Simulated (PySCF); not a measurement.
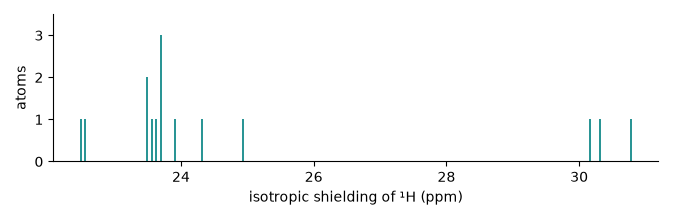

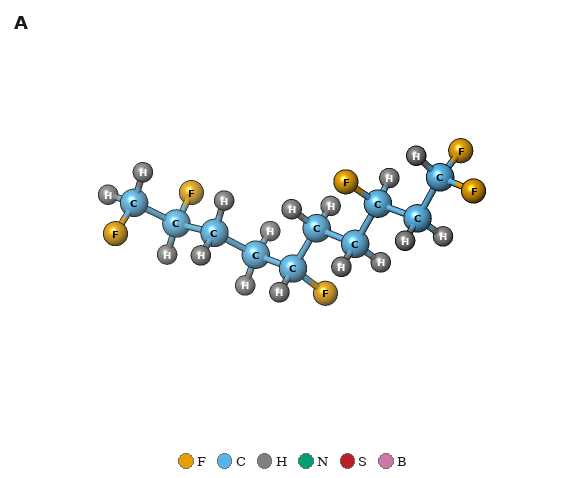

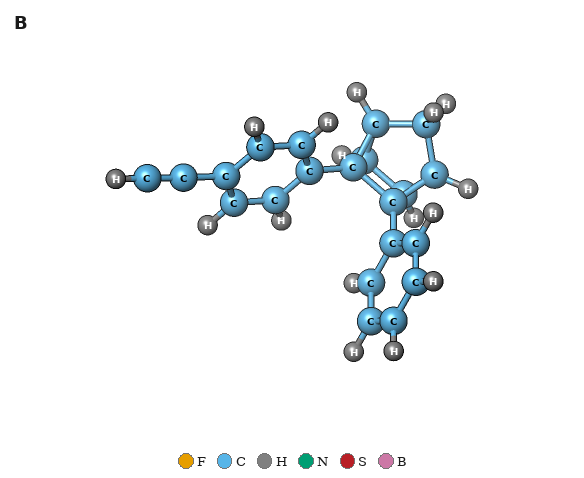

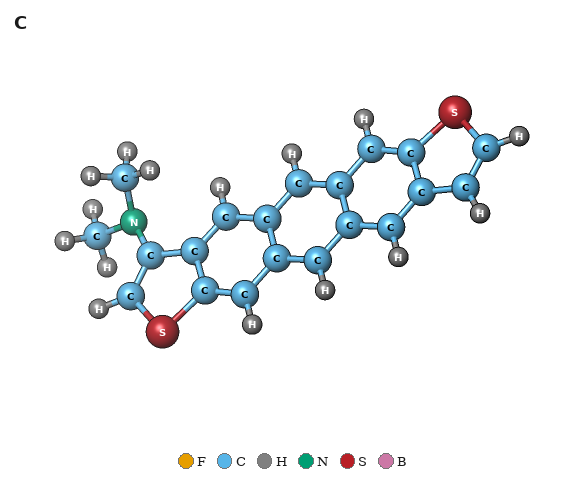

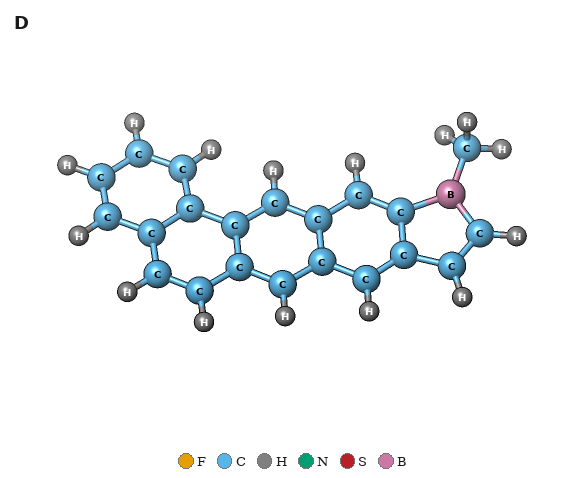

The sticks are computed shieldings of one of the molecules, for one fixed geometry (GFN2-xTB) with near-equal lines merged to their mean. Low shielding means a high chemical shift. Method: GIAO OPBE/pcSseg-1 NMR shielding, non-relativistic, gas phase (PySCF 2.14.0).

### Which molecule gives this pattern?

D, `CB1C=Cc2cc3cc4ccc5ccccc5c4cc3cc21`. Its 15 H atoms give lines at 22.49, 22.55, 23.48 (2 atoms), 23.57, 23.62, 23.69 (3 atoms), 23.92, 24.32, 24.93, 30.16, 30.31, 30.78 ppm.

The geometry is semi-empirical. Around B such bond lengths and angles can be off by a tenth of an ångström or more and by several degrees, and values that hang on the shape move with them.

Run times: 4 timed runs behind this (OPBE/pcSseg-1 NMR shielding; inputs of 32 to 38 atoms) needed 39 to 97 s of wall time each, on one thread of AMD EPYC 7R43 or Arm Neoverse N1. The hosts were shared with other jobs, which can slow a run.
